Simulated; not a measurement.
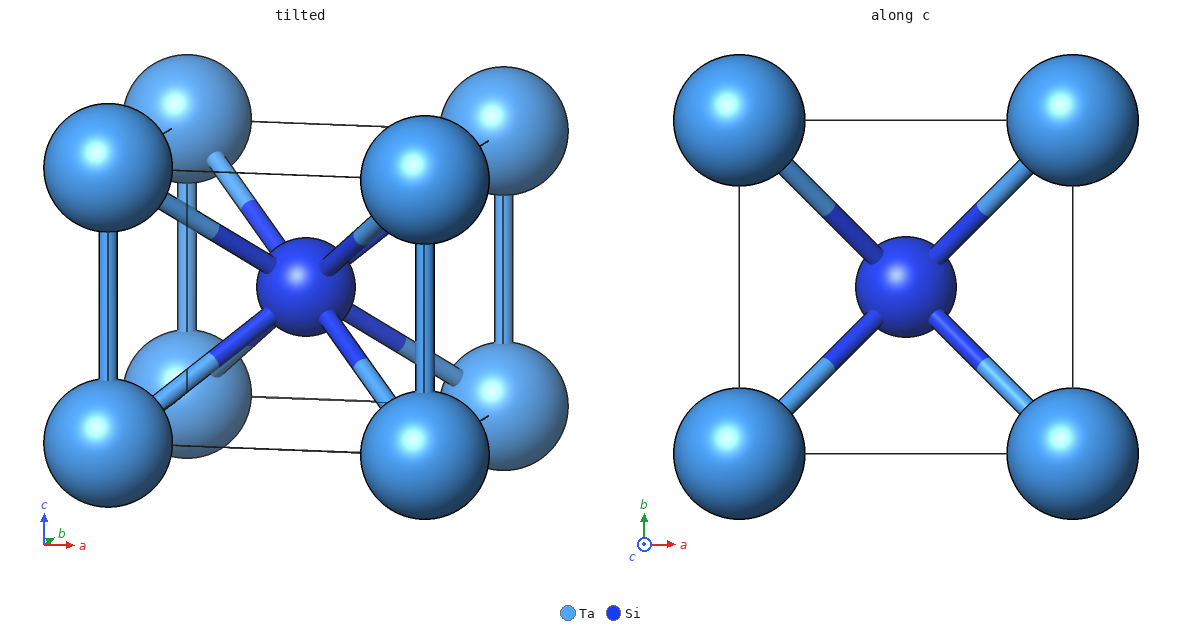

The image is a ball-and-stick drawing of a crystal, viewed slightly off an axis and along the c axis. One conventional unit cell is framed, with atoms on its boundary repeated.

What can be read from this drawing?

Formula: TaSi. The structure has P4/mmm (No. 123) symmetry and a primitive tetragonal lattice. There are 2 atoms in the cell: 1 Ta, 1 Si. Each Ta has eight Si and two Ta. Each Si is bonded to eight Ta in a distorted cubic arrangement. Some metal-metal contacts may not be counted. The bonds build a three-dimensional framework.

The cell started as a textbook structure type filled with these elements (whether it is the usual form wasn't checked). The picture shows the end point of a geometry optimisation with DFT PBE, scalar-relativistic, plane waves, PAW.

Timing: the PBE cell relaxation behind this (4 atoms in its input) took 80 s of wall time on one thread of Intel Xeon 6975P-C (Granite Rapids), with a peak memory of 0.67 GiB. The host was shared, and the program was a development build.
